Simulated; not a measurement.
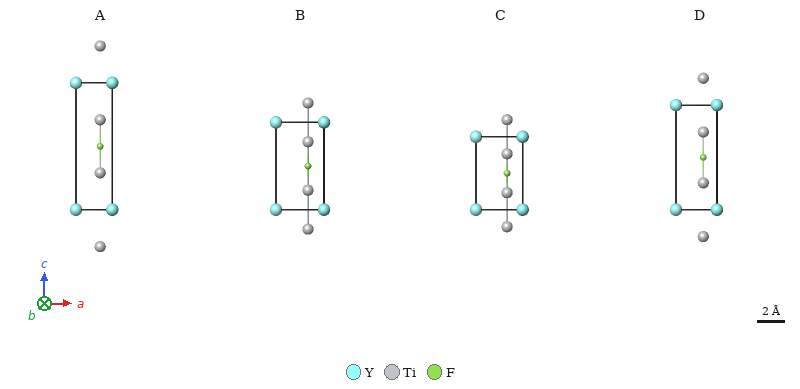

4 geometries from one relaxation of crystalline YTi₂F (a generated structure, set up in P-6m2) (coarse preliminary run), in shuffled order. Style: ball-and-stick. Shown: the cell of the calculation, along the b axis.

Computed with an electronic-structure code, DFT PBE, scalar-relativistic, plane waves, PAW. Set-up: plane-wave cutoff 420 eV; k-point mesh 6 × 6 × 4; occupations gaussian; smearing width 0.1 eV; collinear spin; cell and atoms relaxed; force threshold 0.04 eV/Å; at most 70 steps.

Put them in the order of the run, from the start to the converged end.

Answer. C, B, D, A. They are steps 0, 4, 11, 23, at +3332 meV per atom, +959 meV per atom, +347 meV per atom relative to the last. Over 19 accepted moves (23 points after the start) the energy falls by 3332 meV per atom. The largest force component goes from 23 to 0.0055 eV/Å. The pressure goes from 65.93 to −0.08 GPa. The line search rejected the trial step at point 17 of the run. The SCF was repeated 3 times at an unchanged geometry on a basis and grid sized afresh for the cell, which shifted the energy by 215 meV per atom at most. The largest moves relative to the cell, 0.54 Å, are those of Ti atoms. Y and F stay in place. The volume changes by +5.4 %, with a = b 4.002 → 3.116 Å (−22.1 %), c 5.426 → 9.432 Å (+73.8 %). Some distances before and after: Ti–Ti 2.532 → 5.490 Å, Ti–Ti 2.894 → 3.943 Å, Ti–Ti 4.002 → 3.116 Å, Y–Y 4.002 → 3.116 Å. Bonds break: Ti–Ti (2.53 → 5.49 Å). The space group stays P-6m2 (No. 187). The program noted that the starting moments weren't kept. The run may lie on a higher electronic state than the lowest, so the end point isn't shown to be the ground-state structure.

The PBE cell relaxation behind this (4 atoms in its input) needed 3.6 min of wall time on one thread of Intel Xeon 6975P-C (Granite Rapids), with a peak memory of 0.44 GiB. The command was `dft run input.yaml --threads 1 --pin off --max-ram 2560MiB --backend cpu --events-out ev --progress --plain --runs-dir out`. The host was shared with other jobs. The program was a development build.
